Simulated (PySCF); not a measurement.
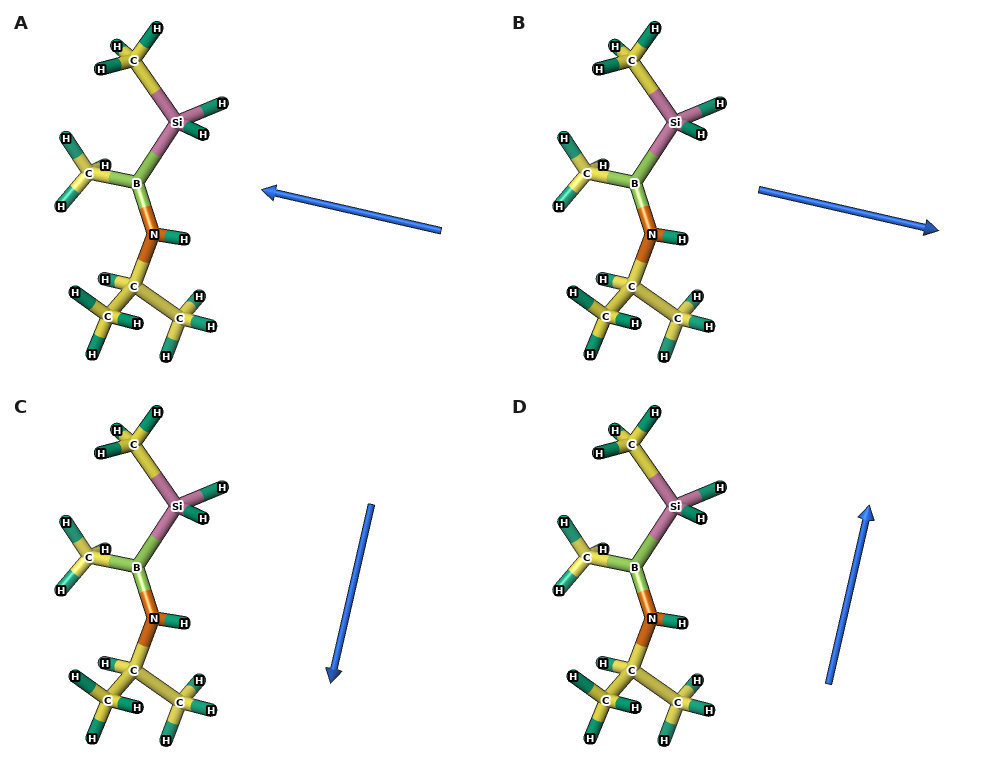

The same molecule four times, each with an arrow. The computed structure is the end point of a GFN2-xTB optimisation. No frequency run is at hand to confirm it as a minimum. Properties computed with PBE0/pcSseg-1, gas phase (PySCF 2.14.0).

Question: Which arrow points along the dipole moment, from the negative to the positive end?

Answer: C. The dipole moment is 2.53 D.

The geometry is semi-empirical. Around B, Si such bond lengths and angles can be off by a tenth of an ångström or more and by several degrees, and values that hang on the shape move with them.

Timing: a run of the PBE0/pcSseg-1 NMR shielding calculation behind this (24 atoms in its input) took 77 s (wall time) on one thread of Arm Neoverse N1, with a peak memory of 0.93 GiB. The host was shared, so the time is rough.
